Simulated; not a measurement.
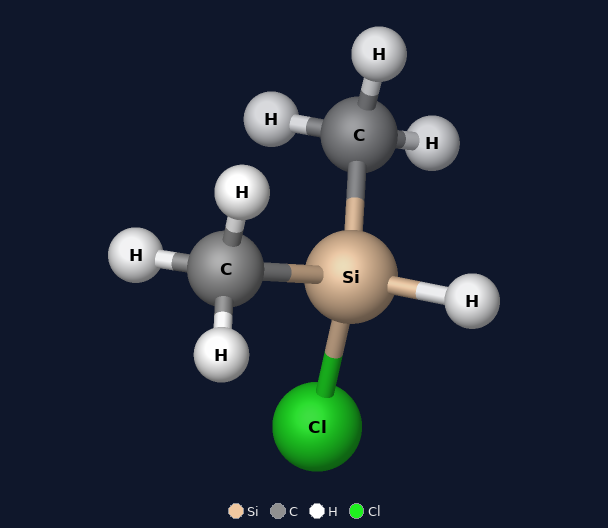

Computed geometry: PBE0-D4/def2-TZVP optimisation. Method: RKS PBE0-D4/def2-TZVPP.

**Give the HOMO energy (Kohn–Sham orbital) at this level.**

−8.52 eV.

**Give the dispersion correction at this level.**

−19.0 kJ/mol.

**Give the HOMO–LUMO gap at this level.**

9.49 eV.

Run time: the PBE0-D4/def2-TZVPP run behind this (11 atoms in its input) took 3.4 s on 8 threads of Intel Xeon at 2.5 GHz. The host was shared with other jobs. The program was a development build.
